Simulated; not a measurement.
## Geometry relaxation of AcSi2 (part 2 of 3)

AcSi2 (slab, 12 atoms in the cell); DFT PBE, scalar-relativistic, plane waves, PAW, no spin polarisation; cutoff 600 eV, 9×6×1 k-mesh, Gaussian smearing of 0.1 eV. It belongs to a series of runs on one base structure; here: (1 0 1) slab, atoms relaxed.

Geometry of the input (Å; fractional positions):
```
4.2186  0.0000  0.0000
-2.1093  5.8829  0.0000
0.0000  0.0000  25.9767
Si 0.2821  0.5643  0.2887
Si 0.4107  0.8214  0.3622
Ac 0.6928  0.3857  0.3806
Si 0.9750  0.9499  0.3990
Si 0.1035  0.2071  0.4724
Ac 0.3857  0.7713  0.4908
Si 0.6678  0.3356  0.5092
Si 0.7964  0.5927  0.5827
Ac 0.0785  0.1570  0.6010
Si 0.3606  0.7213  0.6194
Si 0.4892  0.9784  0.6929
Ac 0.7713  0.5427  0.7113
```

**Log, continued**
```
SCF iter   1: F=—  HF=-69227.512357 eV  |F-HF|=—  |Δ(HF+E_count)|=         —  Δρ=2.96e-3  dr2=2.95e-1  ethr=2.38e-4  p=0.322 e·Å  D=9.03e-2 V/Å  ΔV_dip=-2.35 eV  dr2_dipole=9.59e-2  V_vac-E_F(+/−)=2.46/4.81 eV  ⟨swp⟩=1.3  Hψ=6847  notcnv=0  defer=122
efield: sawtooth ramp at fractional position 0.9800 (handed on by an earlier solve), width 0.0400; the density the first Hamiltonian is built on has a dipole p = 0.322 e·Å; the dipole correction subtracts the counter field D = 9.03e-2 V/Å, which shifts the + side's vacuum level by -2.35 eV against the − side's; the planar-averaged density in the ramp window peaks in size at 3.8e-6 e/Å³
preconditioner: auto → LDOS  [metal: Δε(μ)=0.009 eV  Ē_g=9.495 eV  σ=0.100 eV  W_gap=0.05  n_scr=90 (ndim 8)  ℏωp=12.1 eV  f_vac=0.485  D(μ)=5.70/eV (n_scr^D=20)  β→1.0]
SCF iter   2: F=—  HF=-69227.499355 eV  |F-HF|=—  |Δ(HF+E_count)|=   1.30e-2  Δρ=1.50e-3  dr2=8.41e-2  ethr=2.38e-4  p=0.336 e·Å  D=9.43e-2 V/Å  ΔV_dip=-2.45 eV  dr2_dipole=3.26e-2  V_vac-E_F(+/−)=2.32/4.77 eV  ⟨swp⟩=2.2  Hψ=2577  notcnv=0  defer=122
SCF iter   3: F=—  HF=-69227.489263 eV  |F-HF|=—  |Δ(HF+E_count)|=   1.01e-2  Δρ=3.80e-4  dr2=3.71e-3  ethr=7.25e-5  p=0.332 e·Å  D=9.31e-2 V/Å  ΔV_dip=-2.42 eV  dr2_dipole=1.16e-4  V_vac-E_F(+/−)=2.39/4.81 eV  ⟨swp⟩=2.0  Hψ=2413  notcnv=0  defer=122
SCF iter   4: F=—  HF=-69227.489041 eV  |F-HF|=—  |Δ(HF+E_count)|=   2.21e-4  Δρ=9.88e-5  dr2=1.19e-4  ethr=3.20e-6  p=0.330 e·Å  D=9.27e-2 V/Å  ΔV_dip=-2.41 eV  dr2_dipole=3.91e-6  V_vac-E_F(+/−)=2.39/4.79 eV  ⟨swp⟩=3.0  Hψ=2983  notcnv=0  defer=123
SCF iter   5: F=-69227.489049 eV  HF=-69227.489047 eV  |F-HF|=1.63e-6  |Δ(HF+E_count)|=   5.47e-6  Δρ=3.13e-5  dr2=9.76e-6  ethr=1.37e-8  p=0.330 e·Å  D=9.25e-2 V/Å  ΔV_dip=-2.40 eV  dr2_dipole=7.82e-7  V_vac-E_F(+/−)=2.39/4.80 eV  ⟨swp⟩=26.1  Hψ=23918  notcnv=0
SCF 3 converged in 5 iterations: F = -69227.489049 eV  dr2 = 9.76e-6
relax step   3: F+E_penalty+E_count = -69227.48904856 eV  Δ(F+E_penalty+E_count) = -3.791e-2 eV  max|allowed force component| = 1.811e-1 eV/Å  Δτ_max = 0.1555 Å  (5 SCF iters, dr2 threshold 1.59e-5 eV, accepted)
SCF iter   1: F=—  HF=-69227.497468 eV  |F-HF|=—  |Δ(HF+E_count)|=         —  Δρ=8.03e-4  dr2=1.57e-2  ethr=1.68e-4  p=0.330 e·Å  D=9.25e-2 V/Å  ΔV_dip=-2.40 eV  dr2_dipole=2.36e-3  V_vac-E_F(+/−)=2.38/4.79 eV  ⟨swp⟩=4.1  Hψ=3606  notcnv=0  defer=136
efield: sawtooth ramp at fractional position 0.9800 (handed on by an earlier solve), width 0.0400; the density the first Hamiltonian is built on has a dipole p = 0.330 e·Å; the dipole correction subtracts the counter field D = 9.25e-2 V/Å, which shifts the + side's vacuum level by -2.40 eV against the − side's; the planar-averaged density in the ramp window peaks in size at 3.5e-6 e/Å³
preconditioner: auto → LDOS  [metal: Δε(μ)=0.019 eV  Ē_g=9.463 eV  σ=0.100 eV  W_gap=0.10  n_scr=90 (ndim 8)  ℏωp=12.1 eV  f_vac=0.483  D(μ)=6.28/eV (n_scr^D=24)  β→1.0]
SCF iter   2: F=—  HF=-69227.497348 eV  |F-HF|=—  |Δ(HF+E_count)|=   1.21e-4  Δρ=3.90e-4  dr2=3.73e-3  ethr=1.35e-5  p=0.328 e·Å  D=9.22e-2 V/Å  ΔV_dip=-2.39 eV  dr2_dipole=5.13e-4  V_vac-E_F(+/−)=2.40/4.80 eV  ⟨swp⟩=2.0  Hψ=2872  notcnv=0  defer=136
SCF iter   3: F=—  HF=-69227.497228 eV  |F-HF|=—  |Δ(HF+E_count)|=   1.19e-4  Δρ=1.08e-4  dr2=2.12e-4  ethr=3.21e-6  p=0.328 e·Å  D=9.21e-2 V/Å  ΔV_dip=-2.39 eV  dr2_dipole=1.40e-6  V_vac-E_F(+/−)=2.39/4.79 eV  ⟨swp⟩=2.6  Hψ=2569  notcnv=0  defer=136
SCF iter   4: F=—  HF=-69227.497187 eV  |F-HF|=—  |Δ(HF+E_count)|=   4.13e-5  Δρ=2.83e-5  dr2=1.05e-5  ethr=1.82e-7  p=0.328 e·Å  D=9.22e-2 V/Å  ΔV_dip=-2.39 eV  dr2_dipole=4.83e-7  V_vac-E_F(+/−)=2.39/4.79 eV  ⟨swp⟩=3.0  Hψ=2988  notcnv=0  defer=136
SCF iter   5: F=-69227.497188 eV  HF=-69227.497189 eV  |F-HF|=6.79e-7  |Δ(HF+E_count)|=   1.66e-6  Δρ=9.20e-6  dr2=1.41e-6  ethr=3.64e-9  p=0.328 e·Å  D=9.22e-2 V/Å  ΔV_dip=-2.39 eV  dr2_dipole=3.03e-7  V_vac-E_F(+/−)=2.39/4.79 eV  ⟨swp⟩=25.9  Hψ=24514  notcnv=0
SCF 4 converged in 5 iterations: F = -69227.497188 eV  dr2 = 1.41e-6
  Residual-converged pass: ⟨swp⟩=1.1  Hψ=2075  notcnv=0  max |occ|·‖R‖ = 7.0e-9 eV (tolerance 1.0e-8 eV)  dr2=1.41e-6  dr2_onsite=3.15e-9  max |Δocc| = 4.0e-11
relax step   4: F+E_penalty+E_count = -69227.49718790 eV  Δ(F+E_penalty+E_count) = -8.139e-3 eV  max|allowed force component| = 3.616e-2 eV/Å  Δτ_max = 0.0318 Å  (5 SCF iters, dr2 threshold 4.22e-6 eV, accepted)
SCF iter   1: F=—  HF=-69227.497522 eV  |F-HF|=—  |Δ(HF+E_count)|=         —  Δρ=2.24e-4  dr2=1.14e-3  ethr=1.41e-5  p=0.328 e·Å  D=9.22e-2 V/Å  ΔV_dip=-2.39 eV  dr2_dipole=3.05e-4  V_vac-E_F(+/−)=2.39/4.78 eV  ⟨swp⟩=2.8  Hψ=3334  notcnv=0  defer=136
efield: sawtooth ramp at fractional position 0.9800 (handed on by an earlier solve), width 0.0400; the density the first Hamiltonian is built on has a dipole p = 0.328 e·Å; the dipole correction subtracts the counter field D = 9.22e-2 V/Å, which shifts the + side's vacuum level by -2.39 eV against the − side's; the planar-averaged density in the ramp window peaks in size at 3.7e-6 e/Å³
preconditioner: auto → LDOS  [metal: Δε(μ)=0.021 eV  Ē_g=9.463 eV  σ=0.100 eV  W_gap=0.12  n_scr=90 (ndim 8)  ℏωp=12.1 eV  f_vac=0.483  D(μ)=6.17/eV (n_scr^D=24)  β→1.0]
SCF iter   2: F=—  HF=-69227.497486 eV  |F-HF|=—  |Δ(HF+E_count)|=   3.56e-5  Δρ=1.06e-4  dr2=2.22e-4  ethr=9.81e-7  p=0.328 e·Å  D=9.22e-2 V/Å  ΔV_dip=-2.39 eV  dr2_dipole=3.19e-5  V_vac-E_F(+/−)=2.39/4.79 eV  ⟨swp⟩=2.1  Hψ=2890  notcnv=0  defer=136
SCF iter   3: F=—  HF=-69227.497458 eV  |F-HF|=—  |Δ(HF+E_count)|=   2.77e-5  Δρ=2.67e-5  dr2=1.53e-5  ethr=1.92e-7  p=0.328 e·Å  D=9.22e-2 V/Å  ΔV_dip=-2.39 eV  dr2_dipole=8.79e-7  V_vac-E_F(+/−)=2.39/4.79 eV  ⟨swp⟩=2.8  Hψ=2938  notcnv=0  defer=136
SCF iter   4: F=—  HF=-69227.497878 eV  |F-HF|=—  |Δ(HF+E_count)|=   4.20e-4  Δρ=7.27e-6  dr2=6.45e-7  ethr=1.32e-8  p=0.329 e·Å  D=9.22e-2 V/Å  ΔV_dip=-2.40 eV  dr2_dipole=4.79e-8  V_vac-E_F(+/−)=2.39/4.79 eV  ⟨swp⟩=2.6  Hψ=2939  notcnv=0  defer=136
SCF iter   5: F=-69227.497878 eV  HF=-69227.497878 eV  |F-HF|=3.35e-9  |Δ(HF+E_count)|=   1.73e-7  Δρ=2.06e-6  dr2=5.49e-8  ethr=8.62e-11  p=0.329 e·Å  D=9.23e-2 V/Å  ΔV_dip=-2.40 eV  dr2_dipole=4.86e-11  V_vac-E_F(+/−)=2.39/4.79 eV  ⟨swp⟩=23.2  Hψ=19519  notcnv=0
SCF 5 converged in 5 iterations: F = -69227.497878 eV  dr2 = 5.49e-8
relax step   5: F+E_penalty+E_count = -69227.49787805 eV  Δ(F+E_penalty+E_count) = -6.901e-4 eV  max|allowed force component| = 1.944e-2 eV/Å  Δτ_max = 0.0093 Å  (5 SCF iters, accepted)
```

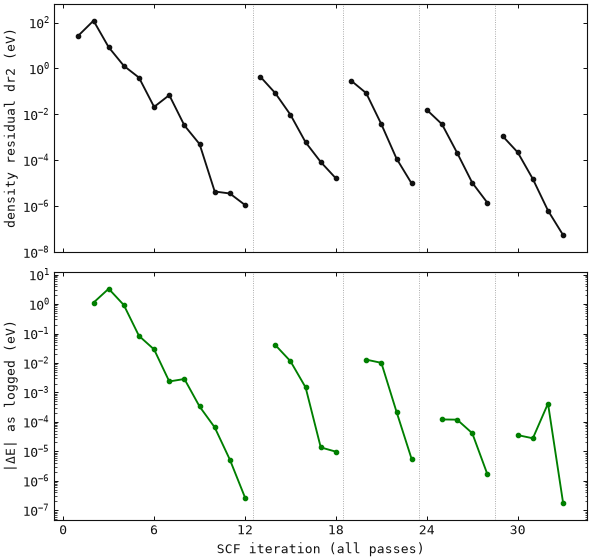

**Figure 1.** Convergence of the self-consistent field: density residual dr2 and size of the energy change against the SCF iteration. The dotted lines part the SCF passes of the relaxation: geometry steps, rejected trials and re-solves on a re-selected basis. The 5 passes take 5 to 12 iterations each, 33 in all.

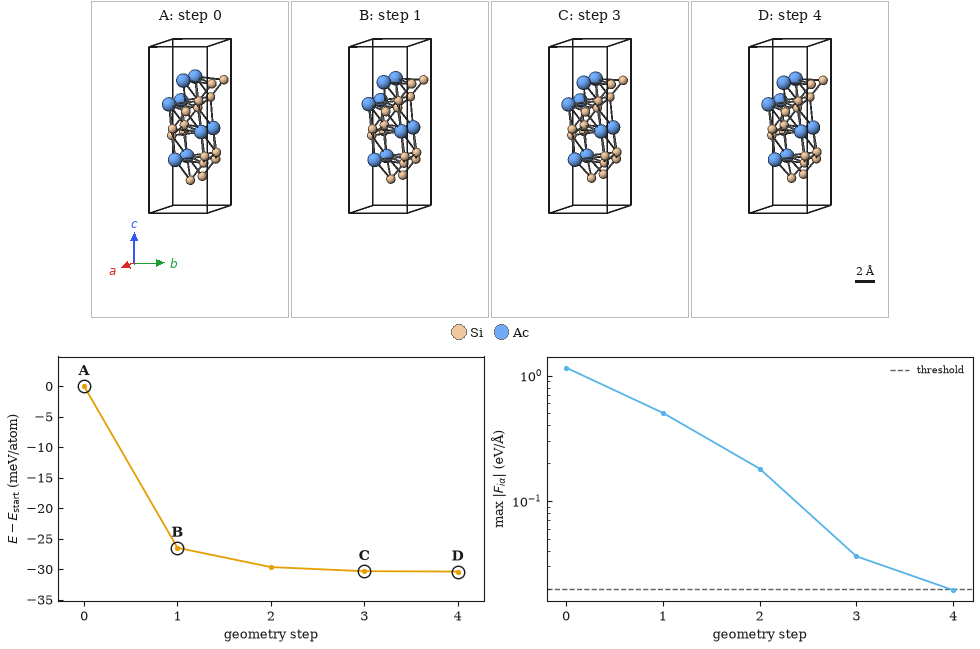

**Figure 2.** Frames of the relaxation (ball-and-stick view of the 2 × 1 repeat of the cell, with the vacuum cut short, seen slightly off an axis) above the curves, on which the letters mark them (the first geometry is step 0 here and step 1 in the log).

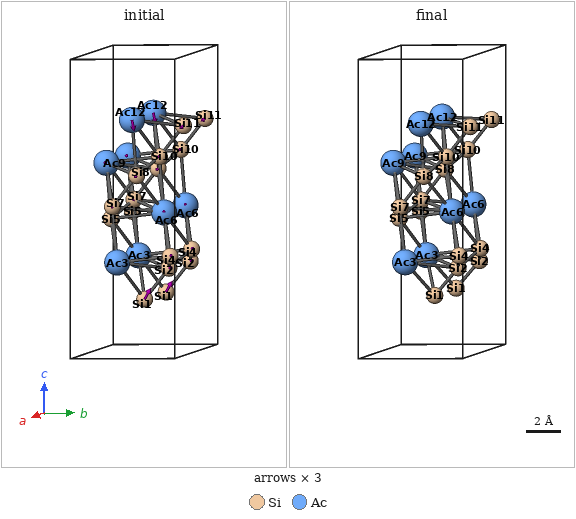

**Figure 3.** Before (left) and after (right) the relaxation, at one scale (ball-and-stick view of the 2 × 1 repeat of the cell, with the vacuum cut short, seen slightly off an axis). The pink arrows give the displacements, magnified 3 times. Over 4 geometry steps the energy falls by 30.4 meV per atom. The largest force component goes from 1.2 to 0.019 eV/Å. The largest move is that of Si1, 0.27 Å. By element the largest moves are Si 0.27 Å, Ac 0.24 Å. The cell stays as it was. Among the contacts that change: Si10–Ac12 3.354 → 3.162 Å, Si1–Si2 2.436 → 2.246 Å, Si11–Ac12 3.354 → 3.228 Å, Si1–Ac3 3.354 → 3.250 Å. Among the angles that change: Si2–Si1–Ac3 68.7° → 74.4°, Si10–Ac12–Si10 77.9° → 83.7°, Si10–Ac12–Si11 93.1° → 98.4°. (Atoms are counted from 1 in the order of the input.)

```
WARN: The output density's exchange-correlation potential varies sharply where the density is thin. Do not read a vacuum level from v_tot or v_xc, or from such a field of the output density. On a cell that repeats whose density bears no net charge and no dipole along the vacuum's axis use v_es (v_loc + v_h of the components); under efield.dipole_correction with no amplitude use v_es + v_field, which holds any external_charges[].barrier, or the levels of the report's work_function block, which leave it out; under a non-zero efield.amplitude the vacuum is tilted and has no level; on a cell that repeats and bears such a dipole with no correction it is tilted too, and efield.dipole_correction with no amplitude gives each side of its ramp a level where efield: is served; in a cell that repeats whose density bears a net charge (total_charge, or a fill off its count) it is curved and has none; of a slab under crystal.periodic whose density bears no net charge use v_es, which has a level on each side, short of where the two are joined; of another it falls or rises all the way out and has none; of a slab beside external_charges read slab_vacuum_level instead, which it has where they leave it neutral. The grid or the basis barely resolves most such structure, and the values can differ between equally converged runs; as a rule a tighter scf.convergence.dr2_threshold does not remove it. Where the density itself ripples (under the LDA too) a higher basis.ecutwfc lessens it. The files hold the spikes' plane waves up to the density's cutoff. Files: v_tot_of_output_density and the like, and their columns of v_z.tsv (output.write_potential); v_xc_of_output_density and the like, and their columns of v_comp_z.tsv (output.write_potential_components). Measured: with its Gaussian average of σ = 0.25 Å subtracted twice, the exchange-correlation potential is over 0.1 eV at 1113 of the grid points where the equally averaged density (valence and model cores) is under 1e-3 e/Å³, and 0.945 eV at the most among them, at an averaged density of 4.4e-8 e/Å³. The input density's (outcome.potential() and, of a run that writes arrays, v_tot and v_xc) is over 0.1 eV, so measured, at 542 points of its own thin density, 0.295 eV at the most. See output.write_potential in the manual, Limitations
SCF converged after 5 iterations
Free energy (F): -69227.497878 eV
Harris-Foulkes:  -69227.497878 eV  (|F-HF|=3.35e-9)
Internal energy: -69227.467049 eV  (E = F + TS)
E sigma→0 (E₀):  -69227.482463 eV
Entropy (-TS):   -0.030829 eV (-2.569 meV/atom)
Fermi energy:    3.302384 eV
Dipole field:    D = 0.092258 V/Å  (p = 0.328684 e·Å, saw-weighted, corrected)
Work function:   Φ+ = 2.3896 eV   Φ− = 4.7862 eV
Levels:          The Fermi level and band energies are counted from a zero that moves with the ramp; work functions are not
--- Per-component energies (eV) ---
  E_band       = -3412.006957
  E_kinetic    = 1903.878576
  E_local      = -82921.908583  (includes V_loc(G=0)·N_el)
  E_nonlocal   = 2728.879330
  E_hartree    = 38957.316509
  E_xc         = -2912.617556
  E_vxc        = -1263.207962  (∫ρ·V_xc dr)
  E_paw        = -50704.437140  (= ΣΔE_a)
  E_vpaw       = -1766.031277  (= ΣTr[D̂ρ^β])
  E_aug_tail   = 0.002655  (compensation charges beyond the density's cutoff)
  E_efield     = 0.015162  (sawtooth field / dipole correction)
  E_vefield    = -8.243005  (∫n·V_field dr)
  E_ewald      = 23721.403998
  E_smearing   = -0.030829  (= −TS)
  E_closure    = 0.000000  (closes the sum)
  Σ components = -69227.497878   (vs F -69227.497878, Δ=0.00e0)
--- Forces (eV/Å), atoms counted from 1 ---
  atom   1  Si    -0.00017407     0.00056468     0.00938838
  atom   2  Si    -0.00071515     0.01478143    -0.01943701
  atom   3  Ac     0.00031679    -0.00200896     0.00442533
  atom   4  Si     0.00026529    -0.01453220     0.01359806
  atom   5  Si    -0.00014235     0.00745534     0.00051316
  atom   6  Ac     0.00009735     0.00516554     0.01114752
  atom   7  Si     0.00014294    -0.00531963    -0.00351689
  atom   8  Si    -0.00012028    -0.00413456     0.00641476
  atom   9  Ac     0.00015216    -0.00807642    -0.01668246
  atom  10  Si     0.00019869     0.00286977    -0.00793242
  atom  11  Si     0.00008375    -0.01037519     0.00283727
  atom  12  Ac    -0.00010553     0.01360769    -0.00077441
  max |Σ_I F_I| component: 1.87e-5 eV/Å
--- Band table (eV; the first three rows and the last of 28) ---
```

Time and hardware: the PBE relaxation behind this (12 atoms in its input) needed 18 min of wall time on 2 threads of Arm Neoverse V1, with a peak memory of 3 GiB. Command: `dft run input.yaml --threads 2 --pin off --max-ram 5632MiB --backend cpu --events-out ev --progress --plain --runs-dir out`. The host was shared, and the program was a development build.
